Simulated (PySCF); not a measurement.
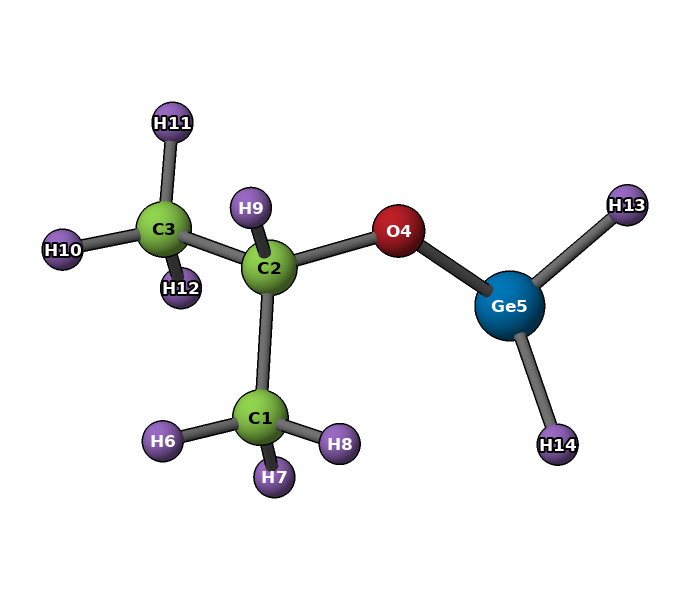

The questions are on Mulliken spin populations. Charge 0, doublet. Computed geometry: GFN2-xTB optimisation. No frequency run is at hand to confirm it as a minimum. Method: UKS B3LYP, def2-TZVP-core on Ge, pcH-1 on C H O, non-relativistic (PySCF 2.14.0).

Give the Mulliken spin populations atom by atom.

| atom | value (e) |
| --- | --- |
| C1 | 0.00 |
| C2 | −0.01 |
| C3 | 0.02 |
| O4 | 0.16 |
| Ge5 | 0.62 |
| H6 | 0.00 |
| H7 | 0.00 |
| H8 | 0.00 |
| H9 | 0.01 |
| H10 | 0.00 |
| H11 | 0.00 |
| H12 | 0.00 |
| H13 | 0.09 |
| H14 | 0.12 |

Mulliken values depend strongly on the basis set. The geometry is semi-empirical. Around Ge such bond lengths and angles can be off by a tenth of an ångström or more and by several degrees, and values that hang on the shape move with them.

Run time: the PySCF run behind this (14 atoms in its input) took 78 s (wall time) on one thread (processor not recorded).
